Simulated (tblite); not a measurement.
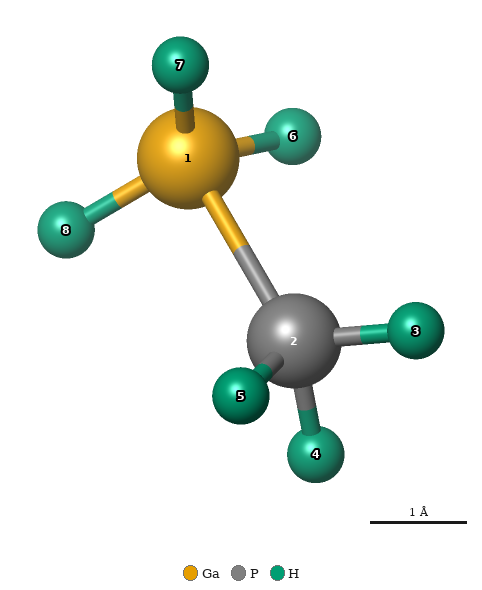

Fig. 1: The input geometry (ball-and-stick view, seen at an oblique angle; atoms are numbered from 1 in the order of the input). Sticks mark near contacts.

**Energy and gradient calculation of GaPH6 (charge +1)**

System: GaPH6 (Ga(PH3)H3), charge +1, multiplicity 2.
Method: IPEA1-xTB, U-SCC (tblite 0.8.0).

The geometry is that of the parent species in another charge or spin state. The geometry comes from this level: GFN2-xTB.

The input (run.py)
```python
# IPEA1-xTB energy and gradient with ASE
import json
import numpy as np
from ase import Atoms
from ase.units import Bohr
from tblite.ase import TBLite
from ase.units import Hartree
from ase.units import Debye

molecule = Atoms(["Ga", "P", "H", "H", "H", "H", "H", "H"], positions=Bohr * np.array([
    [-0.009241, 0.019200, -2.744997],
    [-0.001002, 0.006614, 2.013125],
    [1.271011, 1.820430, 3.397444],
    [0.979180, -2.037352, 3.310195],
    [-2.215496, 0.143071, 3.391491],
    [2.880113, -0.021562, -3.118067],
    [-1.420998, 2.536353, -3.135623],
    [-1.483586, -2.466754, -3.113569],
]))
start = molecule.get_positions()

molecule.calc = TBLite(
    method="IPEA1-xTB",
    charge=1,
    multiplicity=2,
    accuracy=0.1,
    spin_polarization=1.0,
)
print(f"Energy: {molecule.get_potential_energy() / Hartree:.6f} Eh")
print(f"Dipole: {np.linalg.norm(molecule.get_dipole_moment()) / Debye:.4f} D")
print("Charges:", np.round(molecule.get_charges(), 4))
print("Forces (eV/angstrom):")
for a, F in zip(molecule, molecule.get_forces()):
    print(f"{a.symbol:<2} {F[0]:11.6f} {F[1]:11.6f} {F[2]:11.6f}")
json.dump(dict(energy=molecule.get_potential_energy(), forces=molecule.get_forces().tolist(), dipole=molecule.get_dipole_moment().tolist(), charges=molecule.get_charges().tolist(),
               symbols=molecule.get_chemical_symbols(), start=start.tolist(), final=molecule.positions.tolist()), open("results.json", "w"))
```

Run on 1 thread of Intel Xeon @ 2.70GHz, 189 GiB of memory available, shared host.

Launched with:
```bash
python run.py
```

The program's output
```
------------------------------------------------------------
  cycle        total energy    energy error   density error
------------------------------------------------------------
      1     -6.812129786429  -6.8938456E+00   1.8330577E-01
      2     -6.816012510490  -3.8827241E-03   1.3538694E-01
      3     -6.747088681127   6.8923829E-02   1.3310108E-01
      4     -6.831069026956  -8.3980346E-02   5.6546086E-02
      5     -6.834669443309  -3.6004164E-03   4.3767370E-02
      6     -6.836655395331  -1.9859520E-03   3.3069376E-02
      7     -6.837946380354  -1.2909850E-03   2.3360770E-02
      8     -6.839140705517  -1.1943252E-03   2.9339046E-03
      9     -6.839096688136   4.4017380E-05   4.7263393E-03
     10     -6.839151244514  -5.4556377E-05   1.7987611E-03
     11     -6.839148216710   3.0278040E-06   2.1021211E-03
     12     -6.839156941072  -8.7243623E-06   8.1100619E-04
     13     -6.839158345651  -1.4045793E-06   2.3339542E-04
     14     -6.839158485434  -1.3978321E-07   4.5636792E-05
     15     -6.839158490577  -5.1423017E-09   4.1842148E-06
     16     -6.839158490595  -1.7842616E-11   2.3040337E-06
     17     -6.839158490600  -5.7633898E-12   1.3036622E-06
------------------------------------------------------------

 total:                                   0.014 sec
Energy: -6.839158 Eh
Dipole: 0.5667 D
Charges: [0.1931 0.0577 0.144  0.1426 0.1439 0.1062 0.1061 0.1064]
Forces (eV/angstrom):
Ga    0.002000    0.001357    1.449901
P     0.010901   -0.017429    0.390024
H    -0.089083   -0.120411   -0.305286
H    -0.064633    0.141310   -0.278766
H     0.145285   -0.005483   -0.302697
H     0.284111   -0.007044   -0.316657
H    -0.142839    0.251449   -0.316315
H    -0.145743   -0.243750   -0.320205
```

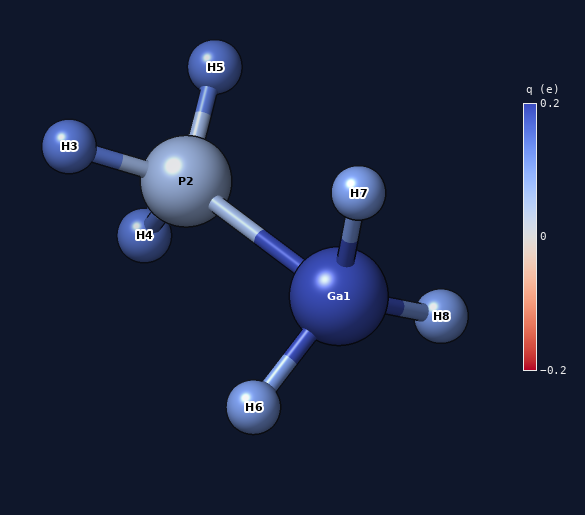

Fig. 2: Mulliken charges, as the colour of each atom (ball-and-stick view, seen at a tilt; atoms are numbered from 1 in the order of the input). By element: Ga +0.19, P +0.06 and H +0.11 to +0.14 e.

Results in brief

- outcome: converged
- total energy: −6.839158 hartree
- largest force: 1.450 eV/Å
- peak memory: 0.068 GiB

Time and hardware: the tblite run behind this (8 atoms in its input) took 0.29 s on one thread of Intel Xeon at 2.7 GHz. The machine was shared with other jobs.
